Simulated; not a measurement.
## Electronic structure of CH3AlFGa in real space

```yaml
atoms:
  - { symbol: C, position_ang: [-0.8629, -1.4674, 0.5511] }
  - { symbol: Al, position_ang: [0.2016, -0.8793, 2.0349] }
  - { symbol: F, position_ang: [0.1419, 0.7369, 2.4758] }
  - { symbol: Ga, position_ang: [-0.2295, -1.2194, -1.3950] }
  - { symbol: H, position_ang: [-1.0633, -2.5549, 0.6337] }
  - { symbol: H, position_ang: [1.2402, -1.7561, 2.8427] }
  - { symbol: H, position_ang: [-1.8337, -0.9300, 0.5476] }
```

Geometry: B3LYP-D3(BJ)/def2-SVP.

Computed with isolated molecule in a Gaussian basis; Kohn-Sham density functional theory, functional PBE0.

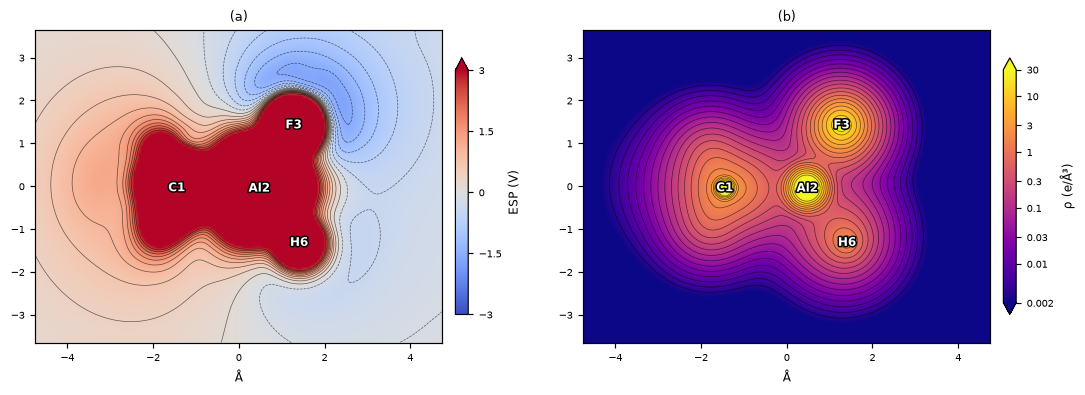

Figure 1. (a) molecular electrostatic potential; (b) total electron density on the plane of atoms C1, Al2 and H6.

### What does the map show?

The plane passes through C, Al, F and H nuclei. Al–F (1.68 Å): ρ at the midpoint is about 0.85 e/Å³. C–Al (1.92 Å): the density is about 0.72 e/Å³ at the midpoint. Al–H (1.58 Å): ρ is about 0.56 e/Å³ halfway. In this plane, outside the dense part of the molecule, the potential is most negative (−1.7 V) near F3.

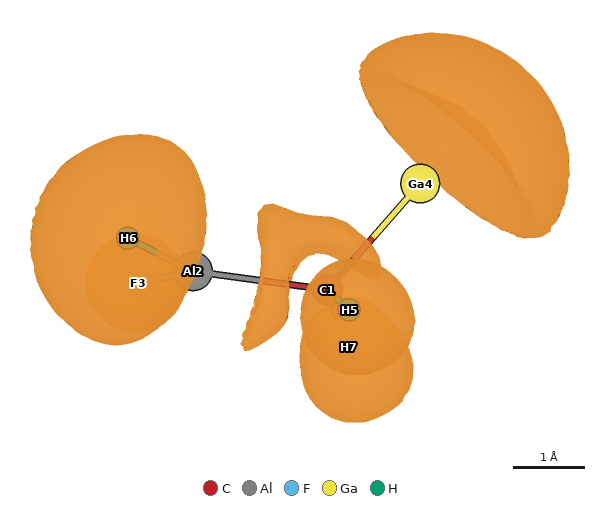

Figure 2. Isosurface of the ELF at 0.8 (orange), seen from one side. Only the valence region is drawn (cores and ρ < 0.01 e/Å³ removed).

### What do the ELF domains correspond to?

The ELF exceeds this value in three regions around hydrogen nuclei, one region on C in which the atom's valence shell and bonds are merged, one lobe on Ga, pointing away from the bonds (lone pairs) and one region wrapped around F (its valence shell). Along the contacts the grid gives the following. Al–F (1.68 Å): the ELF peaks at about 0.85 in the valence shell of F, 0.6 Å from its nucleus, and is about 0.25 at the midpoint. C–Al (1.92 Å): the ELF peaks at about 0.95 between the atoms: a shared but strongly polarised pair.

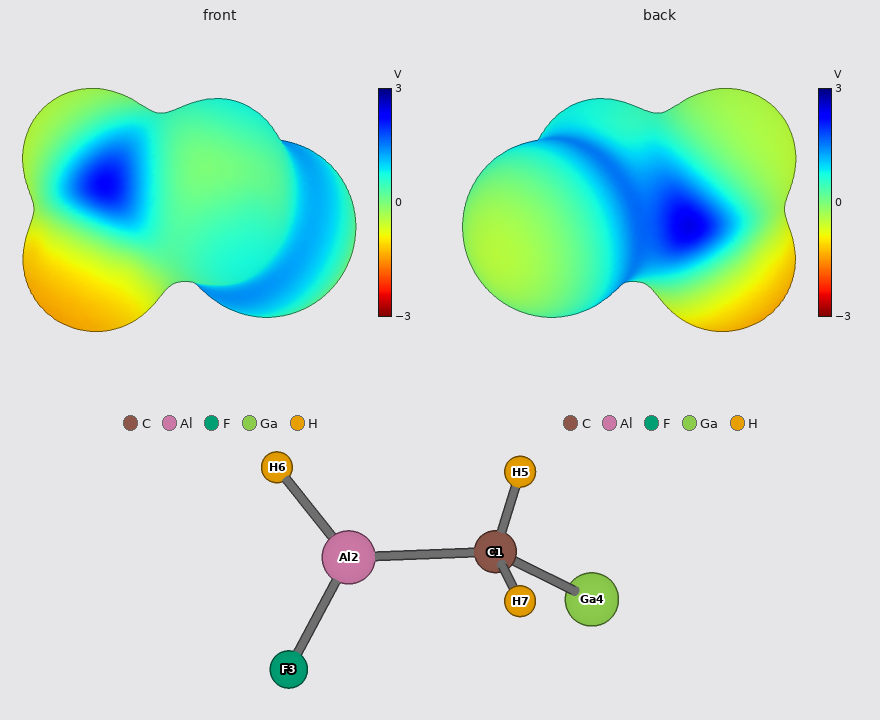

Figure 3. The electrostatic potential painted on the density surface at 0.001 e/bohr³, seen from the front and from behind; the colour scale runs from red (negative) to blue (positive). The bare structure is drawn below in the same view.

### Where is the surface potential most negative and most positive?

The most negative region (about −1.4 V) lies over F3, the most positive (about +2.3 V) over Al2.

### How polar is the molecule by this calculation?

Its dipole moment is 2.40 D.

The run behind this (7 atoms in its input) took 7.2 s on 2 threads of Arm Neoverse V1. The command was `dft run input.yaml --threads 2 --pin off --max-ram 4350MiB --events-out events.jsonl --progress --plain --runs-dir runs`. The host was shared, so the time is rough. The program was a development build.
